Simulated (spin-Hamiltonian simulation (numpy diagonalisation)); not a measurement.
# Energy levels of Mn²⁺ in a magnetic field

Levels of a spin Hamiltonian for Mn²⁺ with the field along y. Spin S = 5/2; g = 2.0095; D = 1890 MHz.

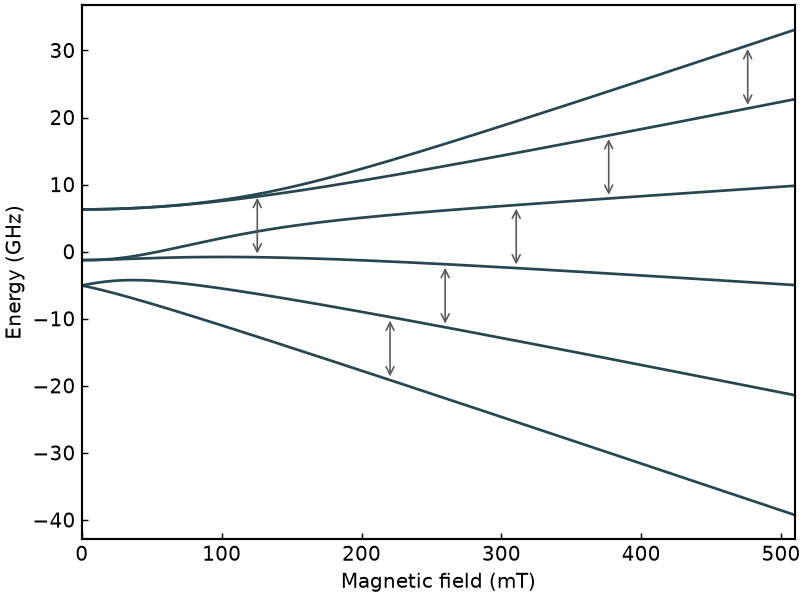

The diagram has 6 levels: 2S + 1 = 6 for the electron spin; the nucleus is left out. At zero field they fall into three groups between 0 and 11300 MHz above the lowest. The splitting is the zero-field splitting of the electron spin. Arrows mark the allowed transitions at 9.4 GHz: 125.5 mT, 220.4 mT, 259.8 mT, 310.6 mT, 376.8 mT and 476.2 mT. Levels 2 and 3, counted from below, come closest at 30.0 mT, where 3160 MHz still part them. Levels 4 and 5, counted from below, come closest at 147 mT, where 5110 MHz still part them.

Unless a measurement is named, the values are calculated.
